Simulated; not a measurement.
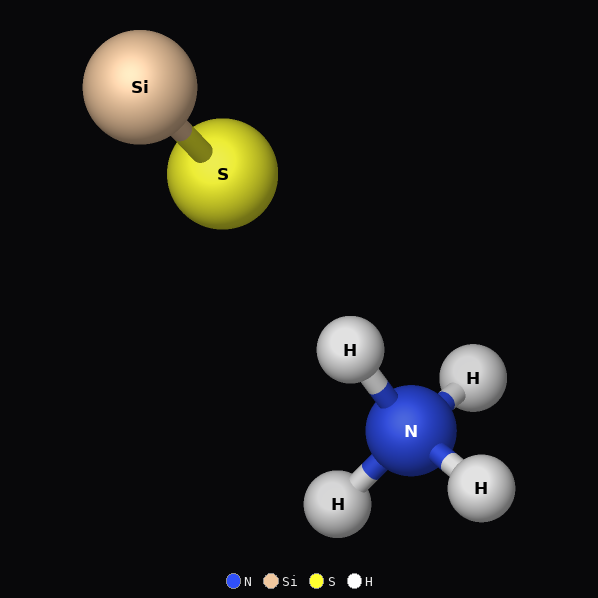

State: charge +1, singlet. The computed structure is the end point of a PBE0-D4/def2-TZVP optimisation. No frequency run is at hand to confirm it as a minimum. Properties computed with RKS PBE0-D4/def2-TZVPP.

What is the HOMO energy (Kohn–Sham orbital)?

−11.93 eV.

Give the HOMO–LUMO gap at this level.

5.79 eV.

What is the dispersion correction?

−7.8 kJ/mol.

Timing: the PBE0-D4/def2-TZVPP run behind this (7 atoms in its input) took 2 s (wall time) on 2 threads of Arm Neoverse V1. The host was shared, and the program was a development build.
